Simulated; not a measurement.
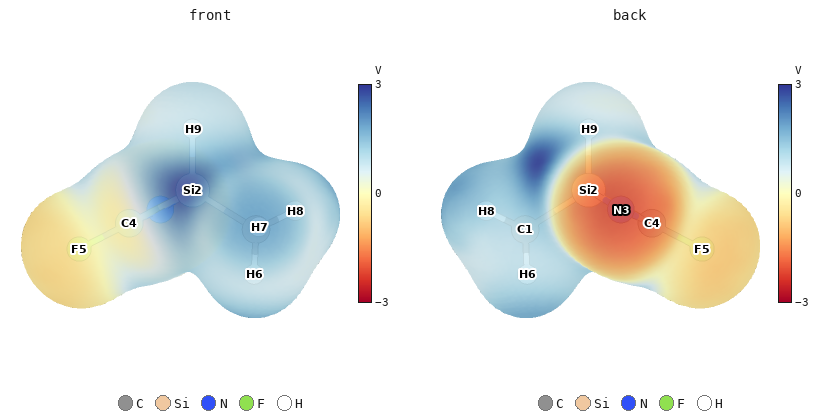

Figure 1: C2H4FNSi. The electrostatic potential painted on the density surface at 0.004 e/bohr³, seen from the front and from behind; red is negative and blue positive.

Geometry: PBE0-D4/def2-TZVP.

Level of theory: RKS PBE0-D4/def2-TZVPP.

```yaml
atoms:
  - { symbol: C, position_ang: [-1.3085, -0.4747, -0.2453] }
  - { symbol: Si, position_ang: [0.2388, 0.1069, 0.5835] }
  - { symbol: N, position_ang: [1.8435, -0.4932, 0.0346] }
  - { symbol: C, position_ang: [1.6608, 0.7176, -0.2712] }
  - { symbol: F, position_ang: [2.4773, 1.5233, -0.9209] }
  - { symbol: H, position_ang: [-1.1368, -0.6470, -1.3086] }
  - { symbol: H, position_ang: [-2.1075, 0.2623, -0.1317] }
  - { symbol: H, position_ang: [-1.6498, -1.4078, 0.2117] }
  - { symbol: H, position_ang: [0.0707, 0.3662, 2.0306] }
```

Which sites attract a positive test charge, and which a negative one?

Answer. A positive charge is drawn to the negative regions and a negative charge to the positive ones. The most negative region (about −2.0 V) lies over N3, the most positive (about +2.7 V) over Si2. N3 is a likely acceptor of a hydrogen bond.

Time and hardware: the PBE0-D4/def2-TZVPP single point behind this (9 atoms in its input) took 4.3 s of wall time on 2 threads of Arm Neoverse V1. The command was `dft run in.yaml --threads 2 --pin off --events-out ev --progress --plain --max-ram 4352MiB`. The host was shared, so the time is rough. The program was a development build.
